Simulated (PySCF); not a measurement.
**BGeH₆OP: core binding energies at several levels of theory**

Aim: compute the core binding energies of BGeH₆OP (`PB[O][GeH3]`) at several levels, and see how far they spread and what each costs.

Computed with PySCF 2.14.0, with density-fitted response routines of our own, on a single molecule in the gas phase. Atoms count from 0, in the outputs and in this text.

## (1) Starting geometry

10 atoms, charge 0, multiplicity 1; geometry from: GFN2-xTB. The atoms were then displaced at random by about 0.01 Å, so the start is not that level's minimum.

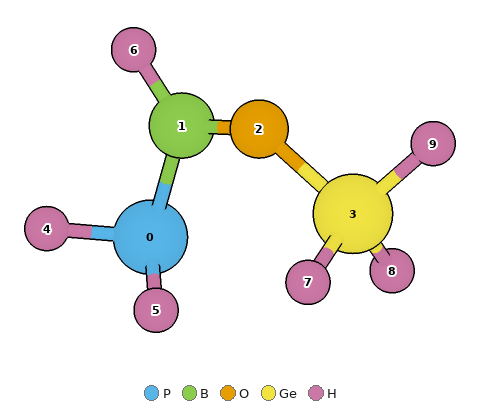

As it starts; phosphorus blue, boron green, oxygen amber, germanium yellow, hydrogen pink, atoms numbered.

## (2) Optimising the geometry at PBE0-D3(BJ)/def2-SVP

What the job is given:

```
{"job": {"xc": "PBE0", "basis": "def2-SVP", "d3": "d3bj", "grid": 1, "shake": 0.01, "kind": "geom"}, "charge": 0, "multiplicity": 1}
P      1.939280    -0.269610     0.616210
B      0.817290     0.911010    -0.450880
O     -0.512990     0.800210    -0.480490
Ge    -1.702970    -0.204930     0.240970
H      2.976130    -0.361910    -0.274900
H      1.320640    -1.417610     0.184460
H      1.324000     1.800060    -1.047930
H     -1.836530    -1.402660    -0.652070
H     -1.344700    -0.564990     1.664070
H     -2.929730     0.689490     0.179510
```

Started as:

```sh
$ OMP_NUM_THREADS=1 python probes_run.py task.json out
```

This one command runs all jobs of the session in turn.

Output:

```text
step   0  E = -2521.12036328  max force = 0.032247
step   1  E = -2521.12708898  max force = 0.018935
step   2  E = -2521.12868542  max force = 0.008373
step   3  E = -2521.12897525  max force = 0.001662
step   4  E = -2521.12897052  max force = 0.002527
step   5  E = -2521.12903109  max force = 0.001122
step   6  E = -2521.12904534  max force = 0.000176
optimisation converged
```

It took 37 s on 1 thread of Intel Xeon Platinum 8375C at 2.90GHz, shared host; peak memory 0.45 GiB.

Relaxation path:

| step | energy from step 0 (eV) | largest force component (eV/Å) |
| --- | --- | --- |
| 0 | 0.0000 | 1.6582 |
| 1 | -0.1830 | 0.9737 |
| 2 | -0.2265 | 0.4306 |
| 3 | -0.2343 | 0.0855 |
| 4 | -0.2342 | 0.1299 |
| 5 | -0.2359 | 0.0577 |
| 6 | -0.2363 | 0.0091 |

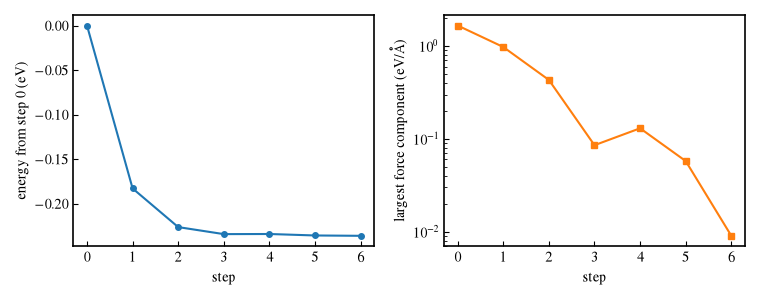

Energy and largest force along the relaxation.

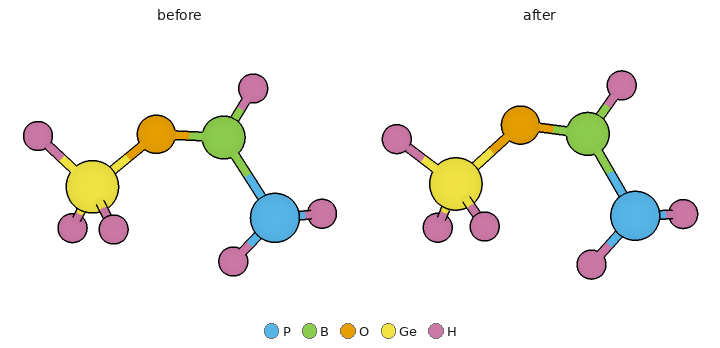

The geometry before (left) and after (right).

Distances of close pairs at the start and the end, largest changes first:

| bond | before (Å) | after (Å) | change (Å) |
| --- | --- | --- | --- |
| O2–Ge3 | 1.717 | 1.805 | +0.089 |
| P0–H5 | 1.374 | 1.428 | +0.054 |
| P0–H4 | 1.370 | 1.423 | +0.053 |
| Ge3–H7 | 1.500 | 1.535 | +0.035 |
| B1–H6 | 1.185 | 1.215 | +0.030 |
| Ge3–H8 | 1.511 | 1.537 | +0.026 |
| Ge3–H9 | 1.519 | 1.531 | +0.012 |
| P0–B1 | 1.947 | 1.937 | -0.010 |

The end geometry stands in the next job.

| at the end point | value |
| --- | --- |
| point group (found at 0.08 Å tolerance) | C1 |
| rotational constants (GHz, main isotopes) | 8.461, 1.511, 1.314 |
| dipole moment (D) | 2.22 |

## (3) Core holes by ΔSCF: SCAN, X2C

What the job is given:

```
{"job": {"kind": "xps"}, "charge": 0, "multiplicity": 1}
P      1.876480    -0.271695     0.616390
B      0.825878     0.947871    -0.460940
O     -0.515659     0.935786    -0.543268
Ge    -1.703731    -0.190161     0.218334
H      2.943167    -0.423434    -0.313927
H      1.217605    -1.495828     0.289426
H      1.415953     1.846683    -1.027098
H     -1.795193    -1.434111    -0.676859
H     -1.194725    -0.532991     1.627739
H     -3.015502     0.599199     0.248406
```

Method: delta-SCF UKS SCAN, pcX-2 on the ionised atom, pcseg-1 elsewhere, spin-free X2C.

Output:

```text
ground state, core basis on atom 0 (P), 145 functions
  cycle   1  E = -2539.80618021  |g| = 6.62e-01
  cycle   2  E = -2539.35106348  |g| = 1.60e+00
  cycle   3  E = -2539.88923257  |g| = 1.47e-01
  cycle   4  E = -2539.89418870  |g| = 6.11e-02
  cycle   5  E = -2539.89516572  |g| = 8.53e-03
  cycle   6  E = -2539.89518401  |g| = 2.78e-03
  cycle   7  E = -2539.89518660  |g| = 5.81e-04
  cycle   8  E = -2539.89518508  |g| = 2.26e-04
  E(ground) = -2540.02164424 Eh
hole in P 1s of atom 0
  cycle   1  E = -2459.74988871  |g| = 4.72e+00
  cycle   2  E = -2459.71670671  |g| = 2.25e+00
  cycle   3  E = -2460.12936023  |g| = 1.15e+00
  cycle   4  E = -2460.73957422  |g| = 5.99e-01
  cycle   5  E = -2460.85645751  |g| = 3.04e-01
  cycle   6  E = -2460.89351073  |g| = 6.94e-02
  cycle   7  E = -2460.89576211  |g| = 2.66e-02
  cycle   8  E = -2460.89615751  |g| = 5.73e-03
  cycle   9  E = -2460.89617072  |g| = 2.37e-03
  cycle  10  E = -2460.89617603  |g| = 3.30e-04
  E(ion) = -2461.02324549 Eh   <S^2> = 0.7519   hole on atom = 1.000   binding energy = 2149.656 eV
hole in P 2p of atom 0
  cycle   1  E = -2534.48631382  |g| = 1.38e+00
  cycle   2  E = -2534.32559961  |g| = 1.22e+00
  cycle   3  E = -2534.76935273  |g| = 4.68e-01
  cycle   4  E = -2534.85033049  |g| = 2.42e-01
  cycle   5  E = -2534.87101292  |g| = 6.20e-02
  cycle   6  E = -2534.87299863  |g| = 1.64e-02
  cycle   7  E = -2534.87313731  |g| = 5.73e-03
  cycle   8  E = -2534.87315568  |g| = 1.72e-03
  cycle   9  E = -2534.87315629  |g| = 8.03e-04
  cycle  10  E = -2534.87315668  |g| = 2.33e-04
  E(ion) = -2535.01098553 Eh   <S^2> = 0.7537   hole on atom = 1.002   binding energy = 136.347 eV
  2p3/2 = 136.120 eV   2p1/2 = 137.012 eV
ground state, core basis on atom 1 (B), 134 functions
  cycle   1  E = -2539.77654663  |g| = 5.90e-02
  cycle   2  E = -2539.77620439  |g| = 5.36e-02
  cycle   3  E = -2539.77688071  |g| = 2.82e-02
  cycle   4  E = -2539.77701484  |g| = 1.24e-02
  cycle   5  E = -2539.77705049  |g| = 7.93e-04
  cycle   6  E = -2539.77704993  |g| = 1.81e-04
  E(ground) = -2539.93489097 Eh
hole in B 1s of atom 1
  cycle   1  E = -2532.14033507  |g| = 1.17e+00
  cycle   2  E = -2530.53021687  |g| = 1.88e+00
  cycle   3  E = -2532.37706282  |g| = 5.14e-01
  cycle   4  E = -2532.42760887  |g| = 4.95e-01
  cycle   5  E = -2532.55200309  |g| = 1.42e-01
  cycle   6  E = -2532.55923655  |g| = 4.44e-02
  cycle   7  E = -2532.56036862  |g| = 1.44e-02
  cycle   8  E = -2532.56055818  |g| = 4.90e-03
  cycle   9  E = -2532.56058983  |g| = 2.17e-03
  cycle  10  E = -2532.56059828  |g| = 1.32e-03
  cycle  11  E = -2532.56060614  |g| = 3.52e-04
  E(ion) = -2532.71904440 Eh   <S^2> = 0.8070   hole on atom = 1.000   binding energy = 196.353 eV
ground state, core basis on atom 2 (O), 134 functions
  cycle   1  E = -2539.81398262  |g| = 1.16e-01
  cycle   2  E = -2539.80961922  |g| = 1.70e-01
  cycle   3  E = -2539.81445167  |g| = 5.24e-02
  cycle   4  E = -2539.81494125  |g| = 7.58e-03
  cycle   5  E = -2539.81495539  |g| = 1.32e-03
  cycle   6  E = -2539.81495938  |g| = 2.15e-04
  E(ground) = -2539.96788084 Eh
hole in O 1s of atom 2
  cycle   1  E = -2519.19590053  |g| = 2.23e+00
  cycle   2  E = -2518.30005067  |g| = 2.36e+00
  cycle   3  E = -2519.86218301  |g| = 5.46e-01
  cycle   4  E = -2519.82875633  |g| = 5.08e-01
  cycle   5  E = -2520.03827984  |g| = 8.42e-02
  cycle   6  E = -2520.04247649  |g| = 2.33e-02
  cycle   7  E = -2520.04278499  |g| = 6.47e-03
  cycle   8  E = -2520.04281738  |g| = 1.34e-03
  cycle   9  E = -2520.04281675  |g| = 4.19e-04
  E(ion) = -2520.19673231 Eh   <S^2> = 0.7627   hole on atom = 1.000   binding energy = 538.000 eV
```

Wall time 24 s (1 thread of Intel Xeon Platinum 8375C at 2.90GHz, shared host); peak memory 0.46 GiB.

Binding energies by hole, beside the orbital energy of the ground state; the difference holds orbital relaxation and, for a density functional, its self-interaction error:

```
     hole  stands for                  environment  ΔSCF (eV; 2p as the shell's mean)  −ε (eV)   ⟨S²⟩
P1s on P0          P0  phosphorus bonded to B, 2 H                            2149.66   2092.4  0.752
P2p on P0          P0  phosphorus bonded to B, 2 H                             136.42    125.4  0.754
B1s on B1          B1      boron bonded to O, P, H                             196.35    180.9  0.807
O1s on O2          O2       oxygen bonded to B, Ge                             538.00    517.0  0.763
```

With the spin-orbit splitting: P0 2p3/2 136.12, 2p1/2 137.01 eV. The table gives each 2p level as the mean over the whole 2p shell (two parts 2p3/2, one part 2p1/2), which differs a little from the single hole in the log.

## (4) Core holes by ΔSCF: B3LYP, X2C

Same as in step 3 but for these lines:

```diff
@@ -1,2 +1,2 @@
-{"job": {"kind": "xps"}, "charge": 0, "multiplicity": 1}
+{"job": {"kind": "xps", "xc": "B3LYP"}, "charge": 0, "multiplicity": 1}
 P      1.876480    -0.271695     0.616390
```

Level: delta-SCF UKS B3LYP, pcX-2 on the ionised atom, pcseg-1 elsewhere, spin-free X2C.

Output:

```text
ground state, core basis on atom 0 (P), 145 functions
  cycle   1  E = -2539.92733658  |g| = 6.80e-01
  cycle   2  E = -2539.58263499  |g| = 1.46e+00
  cycle   3  E = -2540.01850049  |g| = 9.51e-02
  cycle   4  E = -2540.02062402  |g| = 4.23e-02
  cycle   5  E = -2540.02108381  |g| = 4.97e-03
  cycle   6  E = -2540.02108909  |g| = 1.02e-03
  cycle   7  E = -2540.02109054  |g| = 2.37e-04
  E(ground) = -2540.02506128 Eh
hole in P 1s of atom 0
  cycle   1  E = -2459.94696992  |g| = 4.76e+00
  cycle   2  E = -2460.29762679  |g| = 2.08e+00
  cycle   3  E = -2460.80708158  |g| = 7.60e-01
  cycle   4  E = -2460.99206028  |g| = 4.76e-01
  cycle   5  E = -2461.07485557  |g| = 1.61e-01
  cycle   6  E = -2461.08590154  |g| = 1.70e-02
  cycle   7  E = -2461.08605234  |g| = 7.20e-03
  cycle   8  E = -2461.08608133  |g| = 1.03e-03
  cycle   9  E = -2461.08608217  |g| = 2.86e-04
  E(ion) = -2461.09001148 Eh   <S^2> = 0.7517   hole on atom = 1.000   binding energy = 2147.932 eV
hole in P 2p of atom 0
  cycle   1  E = -2534.63770212  |g| = 1.37e+00
  cycle   2  E = -2534.63660132  |g| = 1.09e+00
  cycle   3  E = -2534.97746134  |g| = 2.92e-01
  cycle   4  E = -2535.00332563  |g| = 1.82e-01
  cycle   5  E = -2535.01534570  |g| = 3.50e-02
  cycle   6  E = -2535.01599605  |g| = 5.40e-03
  cycle   7  E = -2535.01601261  |g| = 8.92e-04
  cycle   8  E = -2535.01601260  |g| = 4.33e-04
  E(ion) = -2535.01994986 Eh   <S^2> = 0.7523   hole on atom = 1.002   binding energy = 136.196 eV
  2p3/2 = 135.967 eV   2p1/2 = 136.853 eV
ground state, core basis on atom 1 (B), 134 functions
  cycle   1  E = -2539.92340259  |g| = 3.47e-02
  cycle   2  E = -2539.92339954  |g| = 1.79e-02
  cycle   3  E = -2539.92343212  |g| = 1.56e-02
  cycle   4  E = -2539.92347693  |g| = 4.45e-03
  cycle   5  E = -2539.92348444  |g| = 3.37e-04
  E(ground) = -2539.92715892 Eh
hole in B 1s of atom 1
  cycle   1  E = -2532.27055919  |g| = 1.17e+00
  cycle   2  E = -2530.90471646  |g| = 1.80e+00
  cycle   3  E = -2532.55486372  |g| = 4.54e-01
  cycle   4  E = -2532.63811403  |g| = 3.47e-01
  cycle   5  E = -2532.69022985  |g| = 1.28e-01
  cycle   6  E = -2532.69642481  |g| = 2.07e-02
  cycle   7  E = -2532.69673956  |g| = 4.56e-03
  cycle   8  E = -2532.69676193  |g| = 1.73e-03
  cycle   9  E = -2532.69677089  |g| = 8.25e-04
  cycle  10  E = -2532.69677571  |g| = 3.62e-04
  E(ion) = -2532.70049010 Eh   <S^2> = 0.7707   hole on atom = 1.000   binding energy = 196.648 eV
ground state, core basis on atom 2 (O), 134 functions
  cycle   1  E = -2539.95740266  |g| = 7.43e-02
  cycle   2  E = -2539.95656250  |g| = 7.91e-02
  cycle   3  E = -2539.95745947  |g| = 3.80e-02
  cycle   4  E = -2539.95770632  |g| = 3.07e-03
  cycle   5  E = -2539.95771172  |g| = 5.50e-04
  cycle   6  E = -2539.95770920  |g| = 7.92e-05
  E(ground) = -2539.96091625 Eh
hole in O 1s of atom 2
  cycle   1  E = -2519.35378910  |g| = 2.25e+00
  cycle   2  E = -2518.77076817  |g| = 2.27e+00
  cycle   3  E = -2520.11821881  |g| = 3.88e-01
  cycle   4  E = -2520.14469007  |g| = 2.55e-01
  cycle   5  E = -2520.19516810  |g| = 4.50e-02
  cycle   6  E = -2520.19629655  |g| = 7.41e-03
  cycle   7  E = -2520.19632567  |g| = 2.23e-03
  cycle   8  E = -2520.19632830  |g| = 4.01e-04
  E(ion) = -2520.19954136 Eh   <S^2> = 0.7573   hole on atom = 1.000   binding energy = 537.734 eV
```

Wall time 33 s (1 thread of Intel Xeon Platinum 8375C at 2.90GHz, shared host); peak memory 0.54 GiB.

Binding energies by hole, beside the orbital energy of the ground state; the difference holds orbital relaxation and, for a density functional, its self-interaction error:

```
     hole  stands for                  environment  ΔSCF (eV; 2p as the shell's mean)  −ε (eV)   ⟨S²⟩
P1s on P0          P0  phosphorus bonded to B, 2 H                            2147.93   2101.8  0.752
P2p on P0          P0  phosphorus bonded to B, 2 H                             136.26    127.6  0.752
B1s on B1          B1      boron bonded to O, P, H                             196.65    184.5  0.771
O1s on O2          O2       oxygen bonded to B, Ge                             537.73    521.3  0.757
```

With the spin-orbit splitting: P0 2p3/2 135.97, 2p1/2 136.85 eV. The table gives each 2p level as the mean over the whole 2p shell (two parts 2p3/2, one part 2p1/2), which differs a little from the single hole in the log.

## (5) X-ray photoelectron lines: PBE0, X2C

Same as in step 4 but for these lines:

```diff
@@ -1,2 +1,2 @@
-{"job": {"kind": "xps", "xc": "B3LYP"}, "charge": 0, "multiplicity": 1}
+{"job": {"kind": "xps", "xc": "PBE0"}, "charge": 0, "multiplicity": 1}
 P      1.876480    -0.271695     0.616390
```

Method: delta-SCF UKS PBE0, pcX-2 on the ionised atom, pcseg-1 elsewhere, spin-free X2C.

Output:

```text
ground state, core basis on atom 0 (P), 145 functions
  cycle   1  E = -2539.34294080  |g| = 6.19e-01
  cycle   2  E = -2539.12463926  |g| = 1.21e+00
  cycle   3  E = -2539.42012559  |g| = 7.74e-02
  cycle   4  E = -2539.42154717  |g| = 3.16e-02
  cycle   5  E = -2539.42180341  |g| = 3.55e-03
  cycle   6  E = -2539.42180585  |g| = 7.59e-04
  cycle   7  E = -2539.42180575  |g| = 2.34e-04
  E(ground) = -2539.42499700 Eh
hole in P 1s of atom 0
  cycle   1  E = -2459.37465439  |g| = 4.76e+00
  cycle   2  E = -2459.85969519  |g| = 1.94e+00
  cycle   3  E = -2460.31993444  |g| = 6.40e-01
  cycle   4  E = -2460.45036561  |g| = 3.90e-01
  cycle   5  E = -2460.50748677  |g| = 1.20e-01
  cycle   6  E = -2460.51367347  |g| = 1.18e-02
  cycle   7  E = -2460.51374953  |g| = 4.74e-03
  cycle   8  E = -2460.51375953  |g| = 6.96e-04
  cycle   9  E = -2460.51376023  |g| = 2.51e-04
  E(ion) = -2460.51692212 Eh   <S^2> = 0.7518   hole on atom = 1.000   binding energy = 2147.198 eV
hole in P 2p of atom 0
  cycle   1  E = -2534.04808469  |g| = 1.36e+00
  cycle   2  E = -2534.11579302  |g| = 1.00e+00
  cycle   3  E = -2534.39795247  |g| = 2.49e-01
  cycle   4  E = -2534.41682779  |g| = 1.54e-01
  cycle   5  E = -2534.42556434  |g| = 2.79e-02
  cycle   6  E = -2534.42597585  |g| = 4.25e-03
  cycle   7  E = -2534.42598512  |g| = 8.16e-04
  cycle   8  E = -2534.42598498  |g| = 3.73e-04
  E(ion) = -2534.42914872 Eh   <S^2> = 0.7527   hole on atom = 1.002   binding energy = 135.944 eV
  2p3/2 = 135.713 eV   2p1/2 = 136.595 eV
ground state, core basis on atom 1 (B), 134 functions
  cycle   1  E = -2539.32413794  |g| = 4.56e-02
  cycle   2  E = -2539.32414993  |g| = 1.28e-02
  cycle   3  E = -2539.32414762  |g| = 1.39e-02
  cycle   4  E = -2539.32418940  |g| = 3.00e-03
  cycle   5  E = -2539.32419330  |g| = 3.04e-04
  E(ground) = -2539.32710521 Eh
hole in B 1s of atom 1
  cycle   1  E = -2531.69513196  |g| = 1.17e+00
  cycle   2  E = -2530.53310795  |g| = 1.69e+00
  cycle   3  E = -2531.98918018  |g| = 4.34e-01
  cycle   4  E = -2532.07935733  |g| = 2.87e-01
  cycle   5  E = -2532.11447284  |g| = 1.18e-01
  cycle   6  E = -2532.11980411  |g| = 1.68e-02
  cycle   7  E = -2532.12003571  |g| = 4.42e-03
  cycle   8  E = -2532.12007000  |g| = 2.32e-03
  cycle   9  E = -2532.12009109  |g| = 1.14e-03
  cycle  10  E = -2532.12009556  |g| = 4.91e-04
  E(ion) = -2532.12304334 Eh   <S^2> = 0.7848   hole on atom = 1.000   binding energy = 196.033 eV
ground state, core basis on atom 2 (O), 134 functions
  cycle   1  E = -2539.35881524  |g| = 9.50e-02
  cycle   2  E = -2539.35824904  |g| = 6.74e-02
  cycle   3  E = -2539.35854861  |g| = 5.51e-02
  cycle   4  E = -2539.35908302  |g| = 2.08e-03
  cycle   5  E = -2539.35908249  |g| = 3.29e-04
  E(ground) = -2539.36155908 Eh
hole in O 1s of atom 2
  cycle   1  E = -2518.76885521  |g| = 2.24e+00
  cycle   2  E = -2518.35382512  |g| = 2.15e+00
  cycle   3  E = -2519.55476823  |g| = 3.51e-01
  cycle   4  E = -2519.58556261  |g| = 1.94e-01
  cycle   5  E = -2519.61420329  |g| = 3.64e-02
  cycle   6  E = -2519.61492455  |g| = 5.07e-03
  cycle   7  E = -2519.61493960  |g| = 1.72e-03
  cycle   8  E = -2519.61494206  |g| = 3.79e-04
  E(ion) = -2519.61741744 Eh   <S^2> = 0.7586   hole on atom = 1.000   binding energy = 537.265 eV
```

Run time: 31 s. Hardware: 1 thread of Intel Xeon Platinum 8375C at 2.90GHz, shared host; peak memory 0.54 GiB.

Binding energies by hole, beside the orbital energy of the ground state; the difference holds orbital relaxation and, for a density functional, its self-interaction error:

```csv
hole,stands for,environment,ΔSCF (eV; 2p as the shell's mean),−ε (eV),⟨S²⟩
P1s on P0,P0,"phosphorus bonded to B, 2 H",2147.20,2106.0,0.752
P2p on P0,P0,"phosphorus bonded to B, 2 H",136.01,128.6,0.753
B1s on B1,B1,"boron bonded to O, P, H",196.03,185.5,0.785
O1s on O2,O2,"oxygen bonded to B, Ge",537.27,523.5,0.759
```

With the spin-orbit splitting: P0 2p3/2 135.71, 2p1/2 136.60 eV. The table gives each 2p level as the mean over the whole 2p shell (two parts 2p3/2, one part 2p1/2), which differs a little from the single hole in the log.

## (6) Core holes by ΔSCF: PBE, X2C

Same as in step 5 but for these lines:

```diff
@@ -1,2 +1,2 @@
-{"job": {"kind": "xps", "xc": "PBE0"}, "charge": 0, "multiplicity": 1}
+{"job": {"kind": "xps", "xc": "PBE"}, "charge": 0, "multiplicity": 1}
 P      1.876480    -0.271695     0.616390
```

Method: delta-SCF UKS PBE, pcX-2 on the ionised atom, pcseg-1 elsewhere, spin-free X2C.

Output:

```text
ground state, core basis on atom 0 (P), 145 functions
  cycle   1  E = -2539.23545617  |g| = 7.16e-01
  cycle   2  E = -2538.43849120  |g| = 2.02e+00
  cycle   3  E = -2539.33444946  |g| = 1.65e-01
  cycle   4  E = -2539.34038729  |g| = 9.28e-02
  cycle   5  E = -2539.34270953  |g| = 1.52e-02
  cycle   6  E = -2539.34277613  |g| = 5.54e-03
  cycle   7  E = -2539.34278274  |g| = 1.36e-03
  cycle   8  E = -2539.34278376  |g| = 4.18e-04
  E(ground) = -2539.34718363 Eh
hole in P 1s of atom 0
  cycle   1  E = -2459.33225700  |g| = 4.79e+00
  cycle   2  E = -2457.45896998  |g| = 2.85e+00
  cycle   3  E = -2448.16354447  |g| = 2.74e+00
  cycle   4  E = -2459.02218712  |g| = 1.29e+00
  cycle   5  E = -2460.39643112  |g| = 3.82e-01
  cycle   6  E = -2460.40780681  |g| = 3.74e-01
  cycle   7  E = -2460.47730012  |g| = 8.67e-02
  cycle   8  E = -2460.48032368  |g| = 3.23e-02
  cycle   9  E = -2460.48079893  |g| = 8.28e-03
  cycle  10  E = -2460.48084537  |g| = 2.28e-03
  cycle  11  E = -2460.48084764  |g| = 5.36e-04
  cycle  12  E = -2460.48084866  |g| = 1.21e-04
  E(ion) = -2460.48520173 Eh   <S^2> = 0.7513   hole on atom = 1.000   binding energy = 2145.944 eV
hole in P 2p of atom 0
  cycle   1  E = -2533.97945102  |g| = 1.37e+00
  cycle   2  E = -2533.41040760  |g| = 1.53e+00
  cycle   3  E = -2534.18396965  |g| = 6.04e-01
  cycle   4  E = -2534.31354776  |g| = 3.47e-01
  cycle   5  E = -2534.35533155  |g| = 9.81e-02
  cycle   6  E = -2534.36071787  |g| = 1.91e-02
  cycle   7  E = -2534.36094171  |g| = 4.85e-03
  cycle   8  E = -2534.36095294  |g| = 1.71e-03
  cycle   9  E = -2534.36095508  |g| = 5.28e-04
  cycle  10  E = -2534.36095514  |g| = 6.17e-05
  E(ion) = -2534.36531206 Eh   <S^2> = 0.7516   hole on atom = 1.002   binding energy = 135.564 eV
  2p3/2 = 135.343 eV   2p1/2 = 136.236 eV
ground state, core basis on atom 1 (B), 134 functions
  cycle   1  E = -2539.24414274  |g| = 5.69e-02
  cycle   2  E = -2539.24407295  |g| = 2.27e-02
  cycle   3  E = -2539.24400065  |g| = 3.07e-02
  cycle   4  E = -2539.24420684  |g| = 9.30e-03
  cycle   5  E = -2539.24422979  |g| = 8.52e-04
  cycle   6  E = -2539.24422512  |g| = 3.02e-04
  E(ground) = -2539.24827231 Eh
hole in B 1s of atom 1
  cycle   1  E = -2531.62904043  |g| = 1.18e+00
  cycle   2  E = -2529.67775394  |g| = 2.07e+00
  cycle   3  E = -2531.87383502  |g| = 5.26e-01
  cycle   4  E = -2531.82511391  |g| = 6.49e-01
  cycle   5  E = -2532.05006965  |g| = 1.51e-01
  cycle   6  E = -2532.05829911  |g| = 6.04e-02
  cycle   7  E = -2532.06004732  |g| = 2.07e-02
  cycle   8  E = -2532.06044651  |g| = 2.88e-03
  cycle   9  E = -2532.06045103  |g| = 9.66e-04
  cycle  10  E = -2532.06045366  |g| = 3.95e-04
  E(ion) = -2532.06455487 Eh   <S^2> = 0.7834   hole on atom = 1.000   binding energy = 195.479 eV
ground state, core basis on atom 2 (O), 134 functions
  cycle   1  E = -2539.27797731  |g| = 1.20e-01
  cycle   2  E = -2539.27535165  |g| = 1.27e-01
  cycle   3  E = -2539.27655967  |g| = 1.01e-01
  cycle   4  E = -2539.27842463  |g| = 5.17e-03
  cycle   5  E = -2539.27843080  |g| = 1.51e-03
  cycle   6  E = -2539.27843080  |g| = 3.38e-04
  E(ground) = -2539.28191733 Eh
hole in O 1s of atom 2
  cycle   1  E = -2518.69482706  |g| = 2.26e+00
  cycle   2  E = -2517.29099326  |g| = 2.65e+00
  cycle   3  E = -2519.28398369  |g| = 6.17e-01
  cycle   4  E = -2519.13727530  |g| = 7.03e-01
  cycle   5  E = -2519.53513124  |g| = 1.12e-01
  cycle   6  E = -2519.54191508  |g| = 3.93e-02
  cycle   7  E = -2519.54278023  |g| = 9.86e-03
  cycle   8  E = -2519.54285420  |g| = 1.57e-03
  cycle   9  E = -2519.54285716  |g| = 3.44e-04
  E(ion) = -2519.54633859 Eh   <S^2> = 0.7570   hole on atom = 1.000   binding energy = 537.032 eV
```

Wall time 21 s (1 thread of Intel Xeon Platinum 8375C at 2.90GHz, shared host); peak memory 0.54 GiB.

The holes in one table. −ε is the ground-state orbital energy:

```csv
hole,stands for,environment,ΔSCF (eV; 2p as the shell's mean),−ε (eV),⟨S²⟩
P1s on P0,P0,"phosphorus bonded to B, 2 H",2145.94,2081.0,0.751
P2p on P0,P0,"phosphorus bonded to B, 2 H",135.64,122.5,0.752
B1s on B1,B1,"boron bonded to O, P, H",195.48,177.9,0.783
O1s on O2,O2,"oxygen bonded to B, Ge",537.03,511.1,0.757
```

With the spin-orbit splitting: P0 2p3/2 135.34, 2p1/2 136.24 eV. The table gives each 2p level as the mean over the whole 2p shell (two parts 2p3/2, one part 2p1/2), which differs a little from the single hole in the log.

(Continued in part 2 of 2.)
